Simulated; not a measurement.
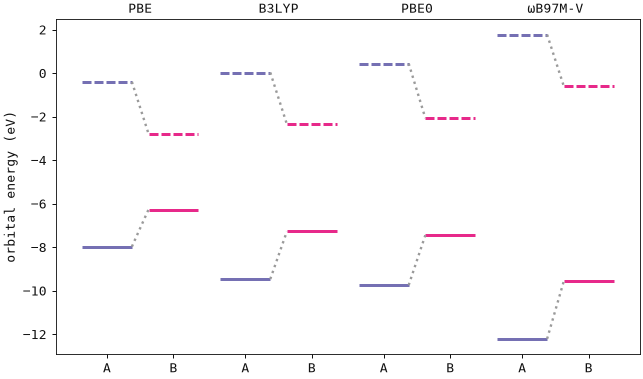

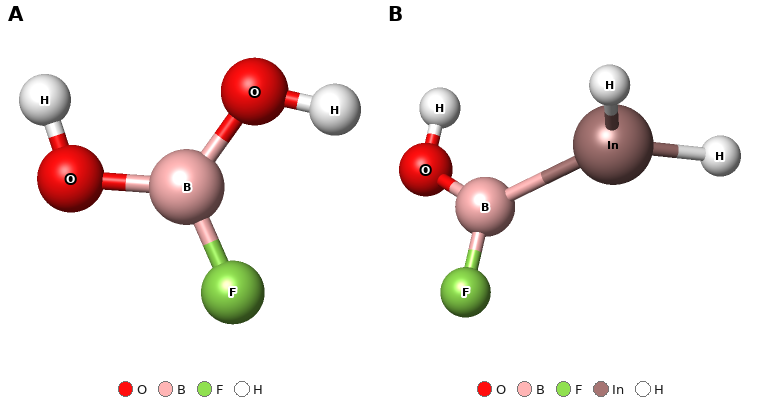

One change: A, BH₂O₂F (SMILES OB(O)F), becomes B, InBH₃OF (SMILES O[B](F)[InH2]). OH on B is replaced by InH₂. HOMO (solid) and LUMO (dashed) computed in def2-TZVPP at PBE0-D4/def2-TZVP geometries, both minima by their frequencies, gas phase. Empty levels above zero depend strongly on the basis.

Question: What does the change do to HOMO and LUMO?

Answer: PBE: the HOMO rises by 1.71 eV, the LUMO falls by 2.38 eV, and the separation goes from 7.57 to 3.49 eV. B3LYP: the HOMO rises by 2.19 eV, the LUMO falls by 2.38 eV, and the separation goes from 9.49 to 4.92 eV. PBE0: the HOMO rises by 2.29 eV, the LUMO falls by 2.50 eV, and the separation goes from 10.18 to 5.38 eV. ωB97M-V: the HOMO rises by 2.64 eV, the LUMO falls by 2.36 eV, and the separation goes from 13.98 to 8.98 eV.

Question: Do the functionals agree on the effect?

Answer: They agree on the direction for both levels; the HOMO shift lies between 1.71 and 2.64 eV and the LUMO shift between −2.50 and −2.36 eV, while the separations themselves differ by up to 6.4 eV between functionals.

Note: core potentials past krypton; spin-orbit coupling is left out, and with In it can shift these values.
